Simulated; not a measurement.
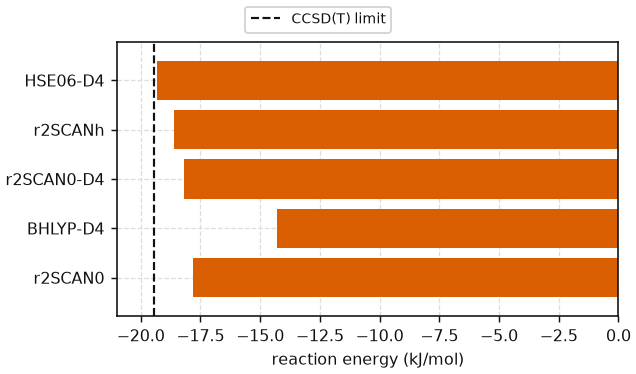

Electronic reaction energy of TiHOBrF₂ ([OH][Ti]([F])([F])[Br]) + HCl (Cl) → TiBrClF₂ ([F][Ti]([F])([Cl])[Br]) + H₂O (O) (SMILES in brackets) at several levels (functionals in def2-TZVPP unless a basis is named), isolated molecules at PBE0-D4 triple-zeta geometries, minima by their frequencies, no zero-point or thermal terms. The line is frozen-core CCSD(T) at the basis limit (MP2 extrapolated from triple and quadruple zeta, plus CCSD(T) less MP2 in a smaller set). No dispersion term is added to r2SCANh and r2SCAN0. The limit lies 5.2 kJ/mol from CCSD(T)/def2-TZVPP, so the line itself is uncertain by a part of that.

What range do the values span, the line included?

From −19.4 kJ/mol (CCSD(T) limit) to −14.3 kJ/mol (BHLYP-D4).

Give the values.

| level | kJ/mol | less CCSD(T) limit |
| --- | --- | --- |
| HSE06-D4 | −19.3 | 0.1 |
| r2SCANh | −18.6 | 0.8 |
| r2SCAN0-D4 | −18.2 | 1.3 |
| BHLYP-D4 | −14.3 | 5.1 |
| r2SCAN0 | −17.8 | 1.6 |
| CCSD(T) limit | −19.4 | 0.0 |

Known limits of this run: no scalar relativity up to krypton; outer-core shells are correlated without core-valence functions, which makes the correlated values less sure.
